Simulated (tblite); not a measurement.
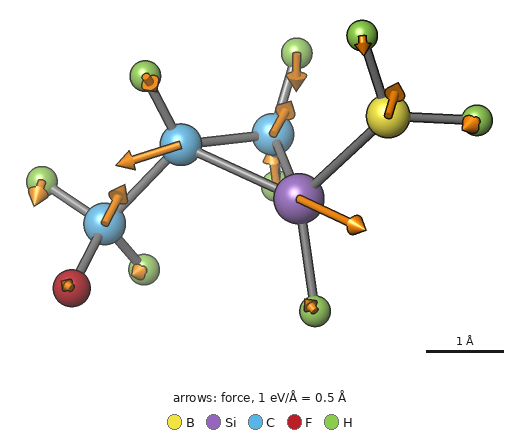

Starting geometry of C$_{3}$H$_{8}$BFSi with the computed forces as orange arrows. A ball-and-stick model, seen from a free direction.

The calculation used GFN2-xTB geometry optimisation, gas phase (tblite 0.8.0). 

Is this structure relaxed? If not, where do the atoms go?

It isn't relaxed: the largest force vector, on the Si atom, is 2.77 eV/Å. The final displacements have little in common with the starting forces (cosine between the two patterns 0.20). An H atom moves most after the best rigid fit: 1.14 Å. Largest moves by element: H 1.14 Å, Si 0.35 Å, F 0.35 Å, C 0.19 Å, B 0.03 Å. Some distances before and after: C–Si 1.853 → 1.935 Å, C–Si 1.868 → 1.922 Å, B–Si 1.943 → 1.902 Å, C–H 1.113 → 1.080 Å. Among the angles between lasting bonds that change: C–Si–H 119.1° → 106.5°, B–Si–H 118.7° → 130.3°, C–Si–H 116.8° → 106.1°. After 74 geometry steps the energy has fallen by 0.669 eV. Cost: 0.34 s on 1 thread of Arm Neoverse V2, on a shared host.
